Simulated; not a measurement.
Single-point calculation, with input and output: LiCl

- system: LiCl (F-43m, 2 atoms in the cell)
- method: DFT, PBE, plane waves, PAW, no spin polarisation

The structure was made by a generator, so it may or may not be a known phase. The run did not end well. Figures and captions count atoms from 1; the log counts them from 0 in places.

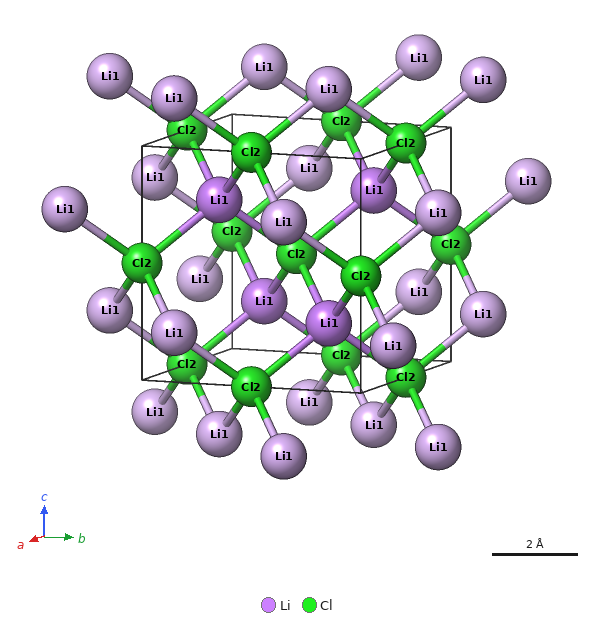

*The structure (ball-and-stick view of the cell 4 times as large as that of the calculation, set on its symmetry axes, seen slightly off an axis; neighbours outside the cell are drawn fainter; atoms are numbered from 1 in the order of the input).*

Input:
```yaml
crystal:
  lattice:
    - [0.0, 2.8119061252, 2.8119061252]
    - [2.8119061252, 0.0, 2.8119061252]
    - [2.8119061252, 2.8119061252, 0.0]
  atoms:
    - { symbol: Li, position: [0.75, 0.75, 0.75] }
    - { symbol: Cl, position: [0.5, 0.5, 0.5] }
basis:
  ecutwfc: 420
kpoints:
  mp_grid: { grid: [8, 8, 8] }
hamiltonian:
  xc: pbe
scf:
  occupations: { method: gaussian, width: 0.02 }
  max_iter: 1
output:
  forces: true
  eigenvalues: true
  stress: true
```

Launched with:
```bash
dft run input.yaml --threads 1 --pin off --max-ram 2048MiB --backend cpu --events-out ev --progress --plain --runs-dir out
```

The program's output:
```
Engine: dft, aarch64-unknown-linux-gnu
Pseudopotentials: kind: paw
Pseudopotential: Li, paw, valence charge 3, recommended cutoff 420 eV (normal), Li.paw
Pseudopotential: Cl, paw, valence charge 7, recommended cutoff 420 eV (normal), Cl.paw
Functional definition: PBE
  parameter kappa = 0.804
  parameter beta = 0.06672455060314922
  exchange = pbe_x(kappa = kappa, mu = beta*pi^2/3)
  correlation = pbe_c(beta = beta)
Crystal: 2 atoms, lattice volume = 44.466 Å³
Basis set: ecut = 420 eV, 893 PW (Γ), exchange–correlation on 54×54×54 points (8 copies of the dense FFT grid, shifted against one another)
Bands: 9, of which v1, the nominal top of the filled ones, is band 5 counted from 1 (4 counted from 0)
Symmetry: 24 space group operations
Space group: F-43m (ITA 216), of the structure as read, at distance tolerance 3.5e-5 Å
k-points: 29 of 512 (time reversal used)
Non-local potential: Li, projectors of the file, l = 0: 3, l = 1: 2, l = 2: 1
Non-local potential: Cl, projectors of the file, l = 0: 2, l = 1: 2, l = 2: 2
PAW form: soft (Blöchl's): semilocal exchange-correlation on the pseudo side does not see the compensation charge
PAW one-centre angular grid: Li, 110 points (default); XC on 64 Gauss nodes
PAW one-centre angular grid: Cl, 110 points (default); XC on 64 Gauss nodes
Initial density: superposition of atomic densities (neutral atoms: chi_scale 0, normalization atom), corrected by the library's trained network
Initial wavefunctions: pseudopotential atomic-orbital guess
Functional: x = pbe(κ = 0.804, μ = 0.2195149727645171), c = pbe(β = 0.06672455060314922)
SCF iter   1: F=—  HF=-1287.866736 eV  |F-HF|=—  |Δ(HF+E_count)|=         —  Δρ=2.64e-4  dr2=2.47e-5  ethr=1.77e-3  ⟨swp⟩=4.0  Hψ=3440  notcnv=0
preconditioner: auto → none  [insulator: Δε(μ)=5.765 eV  Ē_g=13.559 eV  σ=0.020 eV  W_gap=1.00  n_scr=8 (ndim 8)  ℏωp=15.8 eV  f_vac=0.053  D(μ)=0.00/eV (n_scr^D=0)  ε∞_Penn≈2.3]
Error: did not converge after 1 iterations: dr2 = 2.47e-5 (threshold 1.00e-7), under the density mixer `msr1`, which `scf.mixing.algorithm: auto` chose by the deck's other keys (type `scf.mixing.algorithm: msr1` to keep it); raise `scf.max_iter`, which need not help a stalled SCF, or adjust the mixing (`scf.mixing`) or, under a smearing, its width (`scf.occupations.width`, in either direction: another width is another result); this SCF holds its density and magnetisation to the symmetry operations that it keeps, and cannot end on a state that breaks one of them: if the state sought breaks one, re-run with `crystal.symmetry.detect: false`, without `crystal.symmetry.time_reversal: true`, on a non-collinear deck whose state breaks time reversal, with `crystal.symmetry.time_reversal: false` beside it (there exact exchange or a DFT+U term alone can polarise the run; a magnetic state wants starting moments), where the deck allows it (that run may end on another state, and need not converge either); this run sums exchange and correlation on more points than the dense box has (`basis.xc_grid`), where a deck that converges on the dense box may not converge: try another level (where the key is left out runs that use forces, runs that use the stress, dielectric runs by a finite field, finite-displacement phonons, runs of phonons.displacement_patterns under a GGA or a meta-GGA, phonons by method: dfpt, dielectric runs by the response, runs on support functions, runs on PAW files under a meta-GGA or a hybrid on one, runs at kind: all_electron or under a hybrid on a GGA, runs under a text's formulas of a gradient, and runs on PAW files that evaluate rPW86 or Becke's exchange or LYP's correlation can take a finer level, which can go by the root key accuracy; a number is taken as typed), or, where it is served, `1`, the dense box, on which forces and the stress change with where the atoms sit on the grid; a lower level also moves a field's Born charges, by the response (dielectric, § Limitations, in the input reference) or by a finite field; under a meta-GGA, try another mixer (`scf.mixing.algorithm: anderson` or `broyden`); mind that the stability of the state on which such a run converges can go unchecked at the default of `scf.lower_state_search`; see `basis.xc_grid`, Limitations — the other mixer that `auto` picks from is left to try (`scf.mixing.algorithm: broyden`); it can need more iterations, either can converge an SCF that the other leaves open, and the two can end on different states; the input reference at `scf.mixing.algorithm` says more, and from which start to try it
```

What the run reported:

- outcome: not converged
- space group (tolerance 0.01 Å): F-43m (216)
- hardware: 1 thread of Arm Neoverse V1, 24 GiB of memory available, shared host
- wall time: 0.86 s
- peak memory: 0.24 GiB

Diagnosis:

This input holds a deliberate fault: too few SCF iterations. The cap is below what the field needs. The run did not converge: “did not converge after 1 iterations: dr2 = 2.47e-5 (threshold 1.00e-7), under the density mixer `msr1`, which `scf.mixing.algorithm: auto` chose by the deck's other keys (type `scf.mixing.algorithm: msr1` to keep it) …” Its last values are not results.
